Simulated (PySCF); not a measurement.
## Electronic structure of C6H7FO2Si in real space

Input file:

```
{"job": {"kind": "nmr", "xc": "PBE0", "basis": "pcSseg-1"}, "charge": 0, "multiplicity": 1}
C      2.757067    -1.925844     0.367709
C      2.001342    -1.019113     0.142267
C      1.133086     0.049257    -0.129763
C      1.422981     1.356573    -0.175573
F      2.660082     1.836698     0.033876
Si    -0.137351     2.335690    -0.586135
O     -0.979162     0.942599    -0.784694
C     -0.333610    -0.235621    -0.376941
O     -0.876206    -0.726893     0.802241
C     -2.211988    -1.171592     0.679772
H      3.415662    -2.716723     0.569393
H     -0.114548     2.999413    -1.880822
H     -0.627132     3.125557     0.537394
H     -0.464683    -0.968937    -1.195608
H     -2.279195    -2.005718    -0.027969
H     -2.510168    -1.502810     1.671501
H     -2.863176    -0.360506     0.343442
```

Launched as:

```sh
OMP_NUM_THREADS=1 python probes_run.py task.json out
```

Geometry: GFN2-xTB.

These are results of PBE0/pcSseg-1, SCF density, gas phase, non-relativistic in PySCF, not measurements.

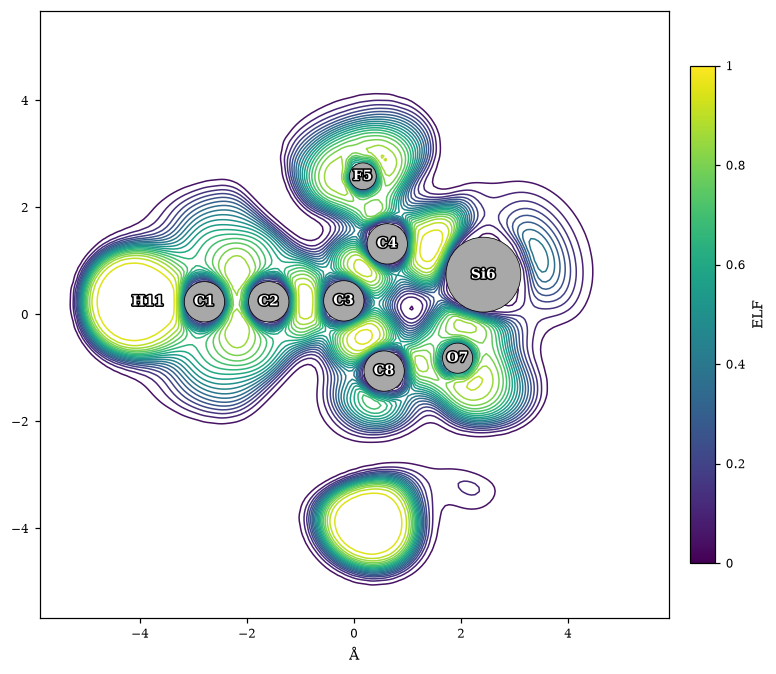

Figure 1. Electron localisation function on the plane of atoms C3, C4 and Si6. Grey discs cover the atomic cores.

> Describe what can be read from this map.

- The plane passes through C, F, Si, O and H nuclei.
- C–C (1.20 Å): the ELF peaks at about 0.85 between the atoms (a multiple bond).
- C–F (1.34 Å): the ELF peaks at about 0.85 between the atoms; a polar covalent bond.
- C–O (1.40 Å): the ELF peaks at about 0.85 between the atoms (a polar covalent bond).
- Si–O (1.64 Å): the ELF peaks at about 0.85 between the atoms, as expected for a shared but strongly polarised pair.
- C–Si (1.89 Å): the ELF peaks at about 0.95 between the atoms; localised, covalent bonding.
- The ELF also peaks beside O7 and F5, away from the bonds: lone-pair regions.

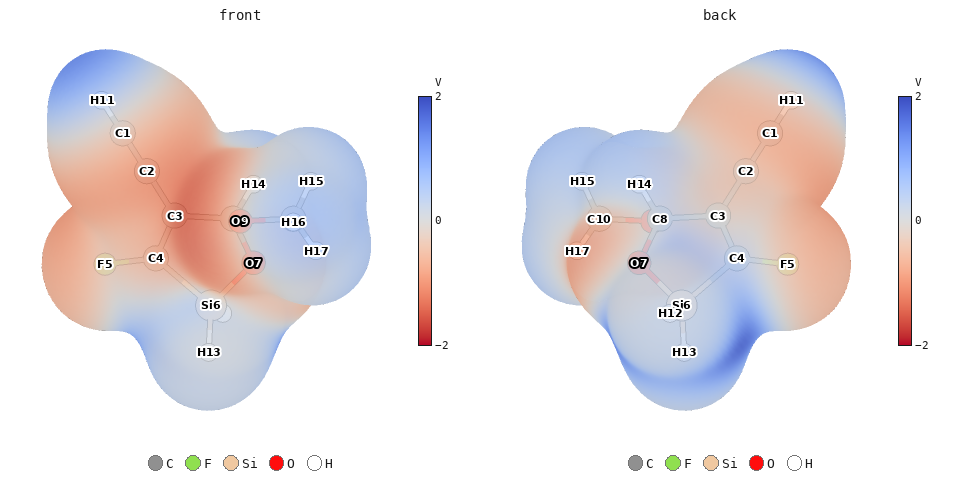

Figure 2. The electrostatic potential painted on the density surface at 0.001 e/bohr³, seen from the front and from behind; red is negative and blue positive.

> Describe the electrostatic potential map.

The most negative region (about −1.4 V) lies over O9, the most positive (about +1.6 V) over Si6. O9 is a likely acceptor of a hydrogen bond.

> What dipole moment does the calculation give?

Its dipole moment is 1.46 D.

The PBE0/pcSseg-1 NMR shielding run behind this (17 atoms in its input) took 90 s on one thread of Arm Neoverse N1, with a peak memory of 0.95 GiB. The host was shared with other jobs.
